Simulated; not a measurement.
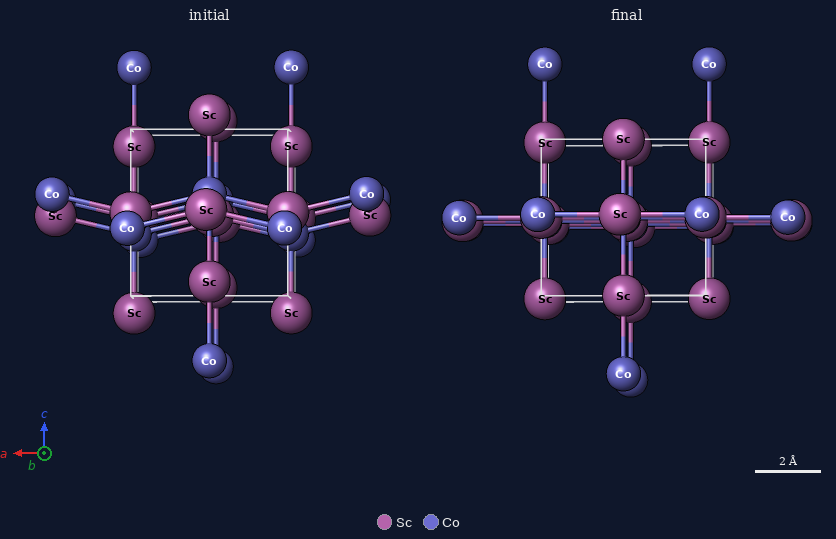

The structure of solid Sc2Co (a generated structure, set up in P4/nmm) before (left) and after (right) a relaxation, at one scale.

The picture is a ball-and-stick view of the cell of the calculation, seen from a free direction.

These are results of an electronic-structure code, DFT PBE, scalar-relativistic, plane waves, PAW; settings changed, not measurements.

Input
```yaml
crystal:
  lattice:
    - [4.8670150201, 0.0, 0.0]
    - [0.0, 4.8670150201, 0.0]
    - [0.0, 0.0, 5.1577984845]
  atoms:
    - { symbol: Sc, position: [0.0, 0.0, 0.5] }
    - { symbol: Sc, position: [0.5, 0.5, 0.5] }
    - { symbol: Sc, position: [0.0, 0.5, 0.9145615067] }
    - { symbol: Sc, position: [0.5, 0.0, 0.0854384933] }
    - { symbol: Co, position: [0.0, 0.5, 0.3885812059] }
    - { symbol: Co, position: [0.5, 0.0, 0.6114187941] }
basis:
  ecutwfc: "450 eV"
kpoints:
  mp_grid: { grid: [8, 8, 8] }
hamiltonian:
  xc: pbe
scf:
  occupations: { method: gaussian, width: 0.1 }
output:
  forces: true
  eigenvalues: true
  stress: true
relax:
  adjacent_minimum: "off"
  f_tol: 0.01
  max_steps: 80
  cell: { stress_tol: 0.05 }
```

Run as
```bash
dft run input.yaml --threads 4 --pin off --max-ram 8192MiB --backend cpu --events-out ev --progress --plain --runs-dir out
```

Question: Summarise the run.

Answer: The largest moves relative to the cell, 0.54 Å, are those of Co5 and Co6. Co6 goes along −c. Largest moves by element: Co 0.54 Å, Sc 0.41 Å. The volume changes by +2.5 %, with a = b 4.867 → 5.086 Å (+4.5 %), c 5.158 → 4.839 Å (−6.2 %). Some distances before and after: Sc3–Co5 2.713 → 2.419 Å, Sc1–Sc3 3.239 → 3.510 Å, Sc1–Co5 2.500 → 2.543 Å, Sc3–Co5 (another image) 2.445 → 2.419 Å. Among the angles between lasting bonds that change: Sc1–Co6–Sc1 153.4° → 180.0°, Co5–Sc2–Co5 153.4° → 180.0°, Sc1–Co6–Sc4 76.7° → 90.0°. The space group (tolerance 0.01 Å) goes from P4/nmm (No. 129) to P4/mmm (No. 123). Over 9 accepted moves (11 points after the start) the energy falls by 12.1 meV per atom. Largest force component: 0.031 eV/Å at the start, 0.00077 eV/Å at the end. Pressure: −0.03 GPa at the start and 0.00 GPa at the end. The line search rejected the trial step at point 5 of the run. The SCF was repeated once at an unchanged geometry on a basis and grid sized afresh for the cell, which shifted the energy by 0.2 meV per atom at most. The run took 62 s on 4 threads of Intel(R) Xeon(R) 6975P-C (Granite Rapids), with other jobs on the host, peak memory 0.8 GiB.
